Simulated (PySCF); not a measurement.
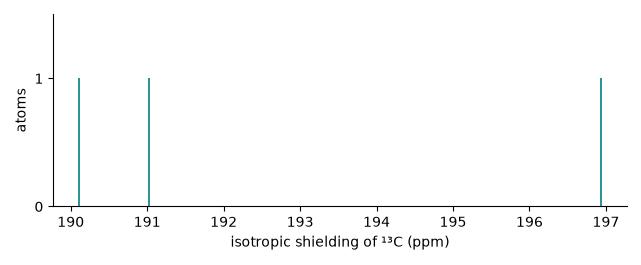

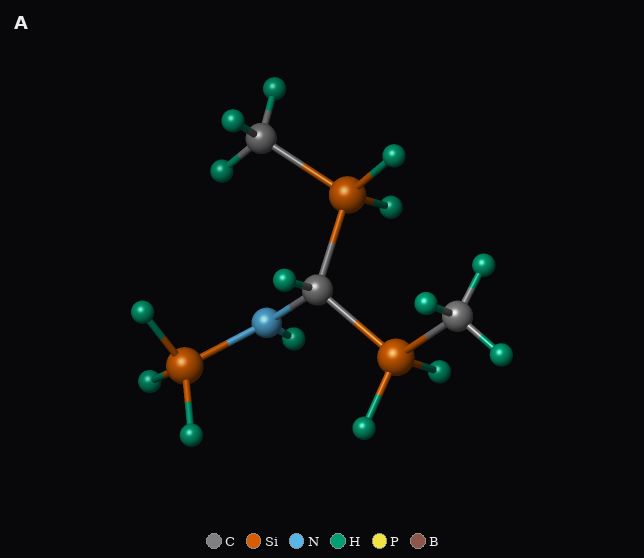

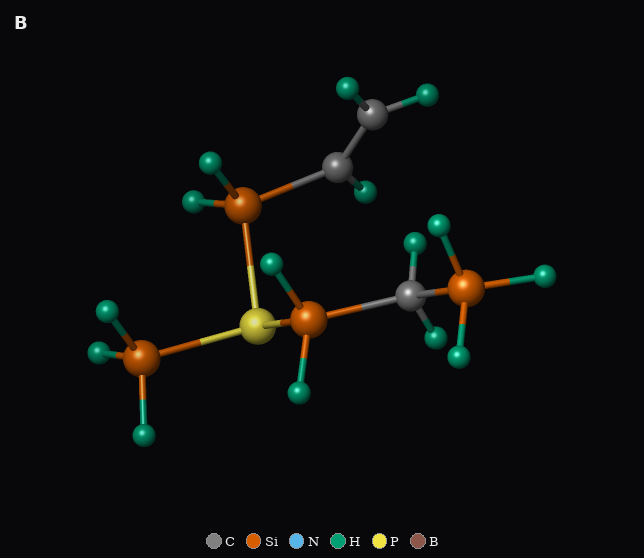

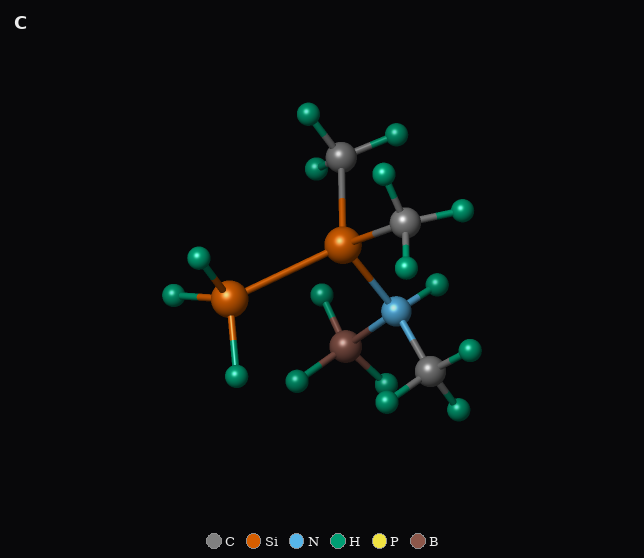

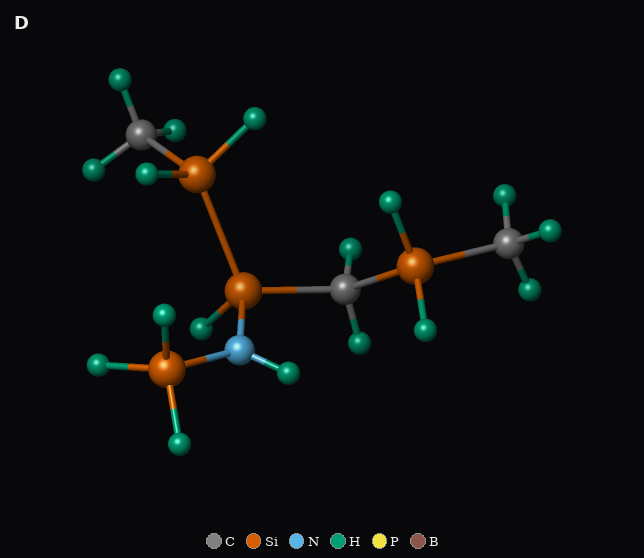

The sticks are computed shieldings of one of the molecules, for one fixed geometry (GFN2-xTB) with near-equal lines merged to their mean. Low shielding means a high chemical shift. Method: GIAO PBE0/pcSseg-1 NMR shielding, non-relativistic, gas phase (PySCF 2.14.0).

Question: Match the spectrum to a structure.

Answer: D, `C[SiH2]C[Si@@H](N[SiH3])[SiH2]C`. Its 3 C atoms give lines at 190.1, 191.0, 196.9 ppm.

The geometry is semi-empirical. Around B, P, Si such bond lengths and angles can be off by a tenth of an ångström or more and by several degrees, and values that hang on the shape move with them.

Time and hardware: 4 timed runs behind this (PBE0/pcSseg-1 NMR shielding; inputs of 22 to 25 atoms) needed 48 s to 2.3 min of wall time each, on one thread of Arm Neoverse N1 or Arm Neoverse V2. The hosts were shared with other jobs, which can slow a run.
